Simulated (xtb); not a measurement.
**GFN2-xTB run of C3H12BP (B(PMe3)H3)**

Aim: the vertical singlet–triplet gap of C3H12BP (B(PMe3)H3) at GFN2-xTB, from 2 runs. 

The calculation is run with xtb 6.7.1.

10 further runs of the same task are left out: 10 set aside as unsound or not needed.

### 1 The system as given

C3H12BP has 17 atoms, charge 0, and is taken as a singlet. As SMILES, `[H]B([H])([H])<-P(C)(C)C`. Geometry: relaxed at GFN2-xTB.

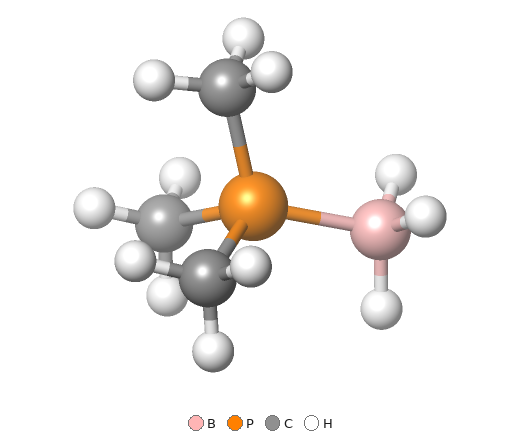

Viewed from a chosen angle; boron pink, phosphorus orange, carbon grey, hydrogen white.

### 2 Energy and forces at GFN2-xTB

.CHRG

```
0
```

.UHF

```
0
```

coord

```
$coord
      0.045051070811      0.026853008231     -3.902700187100  b
      0.002721205619      0.001133835675     -0.271799308505  p
      1.281328798803      2.818696590231      1.297013525637  c
     -3.111301783368     -0.299313720879      1.227811754953  c
      1.785999057645     -2.546292569366      1.268270791281  c
      1.207421610068      2.649320437680      3.346251432442  h
      0.190975722155      4.456314352570      0.697743576996  h
      3.230165556607      3.081481905121      0.693869638440  h
     -4.298049789633      1.258595393523      0.599610099344  h
     -3.972242108486     -2.061313256742      0.607905997031  h
     -2.972917139261     -0.280794404858      3.280602346873  h
      1.047701958015     -4.352870744508      0.619017586644  h
      3.756888919324     -2.407643363602      0.696893200239  h
      1.649674215015     -2.438634872046      3.318377972104  h
      2.222374614344      0.176216961121     -4.466084236634  h
     -1.158421011657      1.838684622000     -4.493957696973  h
     -0.907389793262     -1.920434174151     -4.518826492773  h
$end
```

Started as:

```sh
xtb coord --grad --gfn 2 --json > run.log 2> xtb.err
```

Standard output:

```text
* xtb version 6.7.1
[...]
          :  # basis functions                  38          :
[...]
          :  # electrons                        32          :
[...]
          :  Hamiltonian                  GFN2-xTB          :
[...]
          :  net charge                          0          :
          :  unpaired electrons                  0          :
[...]
   *** convergence criteria satisfied after 11 iterations ***
[...]
         ::                     SUMMARY                     ::
         :::::::::::::::::::::::::::::::::::::::::::::::::::::
         :: total energy             -16.298171699343 Eh    ::
         :: gradient norm              0.000485673338 Eh/a0 ::
         :: HOMO-LUMO gap              6.517987010926 eV    ::
         ::.................................................::
         :: SCC energy               -16.519958436479 Eh    ::
         :: -> isotropic ES            0.044003088228 Eh    ::
         :: -> anisotropic ES          0.009545675579 Eh    ::
         :: -> anisotropic XC          0.010278988338 Eh    ::
         :: -> dispersion             -0.011465800482 Eh    ::
         :: repulsion energy           0.221786737135 Eh    ::
         :: add. restraining           0.000000000000 Eh    ::
         :: total charge               0.000000000000 e     ::
         :::::::::::::::::::::::::::::::::::::::::::::::::::::
[...]
        16        2.0000           -0.3673641              -9.9965 (HOMO)
        17                         -0.1278325              -3.4785 (LUMO)
[...]
     #   Z          covCN         q      C6AA      α(0)
     1   5 b        3.742     0.158    19.951     7.212
     2  15 p        3.742     0.018   159.443    22.683
     3   6 c        3.700    -0.111    22.795     6.828
     4   6 c        3.700    -0.111    22.795     6.828
     5   6 c        3.700    -0.111    22.795     6.828
     6   1 h        0.925     0.061     2.187     2.313
     7   1 h        0.926     0.067     2.118     2.276
     8   1 h        0.926     0.067     2.118     2.276
     9   1 h        0.926     0.067     2.118     2.276
    10   1 h        0.926     0.067     2.118     2.276
    11   1 h        0.925     0.061     2.187     2.313
    12   1 h        0.926     0.067     2.118     2.276
    13   1 h        0.926     0.067     2.119     2.276
    14   1 h        0.925     0.061     2.187     2.313
[...]
     #   Z sym  total        # sym  WBO       # sym  WBO       # sym  WBO
 ---------------------------------------------------------------------------
     1   5 b    3.568 --    17 h    0.905    16 h    0.905    15 h    0.905
                             2 p    0.744
     2  15 p    4.286 --     3 c    1.030     4 c    1.030     5 c    1.030
                             1 b    0.744
     3   6 c    3.996 --     2 p    1.030     6 h    0.958     8 h    0.958
                             7 h    0.958
     4   6 c    3.996 --     2 p    1.030    11 h    0.958     9 h    0.958
                            10 h    0.958
     5   6 c    3.996 --     2 p    1.030    14 h    0.958    12 h    0.958
                            13 h    0.958
     6   1 h    0.996 --     3 c    0.958
     7   1 h    0.996 --     3 c    0.958
     8   1 h    0.996 --     3 c    0.958
[...]
molecular dipole:
                 x           y           z       tot (Debye)
 q only:       -0.021      -0.012       1.749
   full:       -0.025      -0.014       2.122       5.394
molecular quadrupole (traceless):
[...]
          | TOTAL ENERGY              -16.298171699343 Eh   |
          | GRADIENT NORM               0.000485673338 Eh/α |
          | HOMO-LUMO GAP               6.517987010926 eV   |
           -------------------------------------------------
[...]
```

Standard error:

```text
normal termination of xtb
```

Run time: 0.087 s. Hardware: 1 thread of AMD EPYC, shared host.

### 3 The triplet, same level

coord

```
$coord angs
     0.0238400     0.0142100    -2.0652200  B
     0.0014400     0.0006000    -0.1438300  P
     0.6780500     1.4915900     0.6863500  C
    -1.6464300    -0.1583900     0.6497300  C
     0.9451100    -1.3474400     0.6711400  C
     0.6389400     1.4019600     1.7707600  H
     0.1010600     2.3581800     0.3692300  H
     1.7093300     1.6306500     0.3671800  H
    -2.2744300     0.6660200     0.3173000  H
    -2.1020200    -1.0908000     0.3216900  H
    -1.5732000    -0.1485900     1.7360200  H
     0.5544200    -2.3034400     0.3275700  H
     1.9880600    -1.2740700     0.3687800  H
     0.8729700    -1.2904700     1.7560100  H
     1.1760300     0.0932500    -2.3633500  H
    -0.6130100     0.9729900    -2.3781000  H
    -0.4801700    -1.0162500    -2.3912600  H
$end
```

Started as:

```sh
xtb coord --grad --chrg 0 -u 2 > xtb.out 2> xtb.err
```

Standard output (excerpt; [...] marks lines left out):

```text
* xtb version 6.7.1
[...]
          :  # basis functions                  38          :
[...]
          :  # electrons                        32          :
[...]
          :  Hamiltonian                  GFN2-xTB          :
[...]
          :  net charge                          0          :
          :  unpaired electrons                  2          :
[...]
   *** convergence criteria satisfied after 15 iterations ***
[...]
         ::                     SUMMARY                     ::
         :::::::::::::::::::::::::::::::::::::::::::::::::::::
         :: total energy             -16.037317945269 Eh    ::
         :: gradient norm              0.097872412711 Eh/a0 ::
         :: HOMO-LUMO gap              0.000261051423 eV    ::
         ::.................................................::
         :: SCC energy               -16.259104682411 Eh    ::
         :: -> isotropic ES            0.030117020241 Eh    ::
         :: -> anisotropic ES          0.006538147383 Eh    ::
         :: -> anisotropic XC          0.009229561698 Eh    ::
         :: -> dispersion             -0.011003038641 Eh    ::
         :: repulsion energy           0.221786737141 Eh    ::
         :: add. restraining           0.000000000000 Eh    ::
         :: total charge               0.000000000000 e     ::
         :::::::::::::::::::::::::::::::::::::::::::::::::::::
[...]
        17        0.5013           -0.1271277              -3.4593 (HOMO)
        18        0.4987           -0.1271181              -3.4591 (LUMO)
[...]
molecular dipole:
                 x           y           z       tot (Debye)
 q only:       -0.010      -0.005       0.873
   full:       -0.013      -0.007       1.140       2.897
molecular quadrupole (traceless):
[...]
          | TOTAL ENERGY              -16.037317945269 Eh   |
          | GRADIENT NORM               0.097872412711 Eh/α |
          | HOMO-LUMO GAP               0.000261051423 eV   |
           -------------------------------------------------
[...]
```

Standard error:

```text
normal termination of xtb
```

It took 0.11 s on 1 thread of AMD EPYC, shared host.

### 4 Results

At GFN2-xTB:

| quantity | value |
| --- | --- |
| singlet: total energy | -16.29817 Eh |
| singlet: dipole moment | 5.39 D |
| singlet: HOMO energy | -10.00 eV |
| singlet: LUMO energy | -3.48 eV |
| singlet: HOMO–LUMO gap | 6.52 eV |
| singlet: dispersion energy | -30.10 kJ/mol |
| singlet: largest force on an atom | 0.015 eV/Å |
| singlet: mean polarisability (D4 model) | 83.7 bohr³ |
| triplet: total energy | -16.03732 Eh |
| triplet: dipole moment | 2.90 D |
| triplet: HOMO energy (partly filled) | -3.46 eV |
| triplet: LUMO energy | -3.46 eV |
| triplet: dispersion energy | -28.89 kJ/mol |
| triplet: largest force on an atom | 2.508 eV/Å |
| triplet: mean polarisability (D4 model) | 82.3 bohr³ |
| vertical energy of the triplet above the singlet | 7.098 eV |

**Reading.** The method runs without spin polarisation, so open shells lack the exchange term that lowers high spin: such gaps come out too high and can have the wrong sign. At this shape the triplet lies 7.10 eV (164 kcal/mol) above the singlet.
